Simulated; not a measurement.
The calculation's input:

```
crystal:
  periodic: [false, false, false]
  atoms:
    - {symbol: Al, position_ang: [0.476377, -0.184145, 0.068315]}
    - {symbol: B, position_ang: [-1.062519, 1.102586, 2.359871]}
    - {symbol: "N", position_ang: [-0.424695, 0.569206, 1.410217]}
    - {symbol: H, position_ang: [-1.659783, 1.602061, 3.249108]}
    - {symbol: H, position_ang: [1.076788, -1.635587, 0.272109]}
    - {symbol: H, position_ang: [0.647156, 0.622575, -1.283997]}
basis:
  gaussian:
    orbitals: def2-TZVPD
total_charge: 0
hamiltonian:
  xc: pbe0
output: {forces: true, orbitals: {seedname: orbitals}}
```

Launched as:

```sh
dft run input.yaml --threads 1 --pin off --max-ram 2610MiB --events-out events.jsonl --progress --plain --runs-dir runs
```

Geometry: r2SCAN-D4/def2-SVP.

Level of theory: isolated molecule in a Gaussian basis; Kohn-Sham density functional theory, functional PBE0.

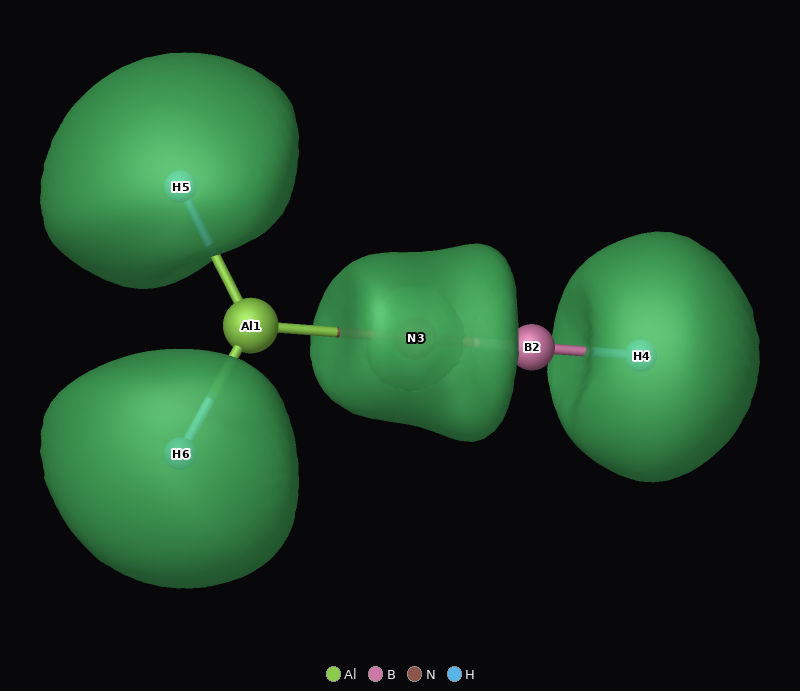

AlBH$_{3}$N (SMILES B=[N][AlH2]). Isosurface of the ELF at 0.75 (green), seen at a tilt. Only the valence region is drawn (cores and ρ < 0.01 e/Å³ removed).

> Describe the localisation domains.

At this value the surface marks out three regions around hydrogen nuclei and one region on N in which the atom's valence shell and bonds are merged.

Values along some short contacts:
B–N (1.26 Å): the ELF peaks at about 0.85 between the atoms, as expected for a polar covalent bond. Al–N (1.78 Å): the ELF peaks at about 0.90 in the valence shell of N, 0.7 Å from its nucleus, and is about 0.65 at the midpoint.

Time and hardware: the run behind this (6 atoms in its input) took 13 s (wall time) on one thread of AMD EPYC (Zen 3). The host was shared, and the program was a development build.
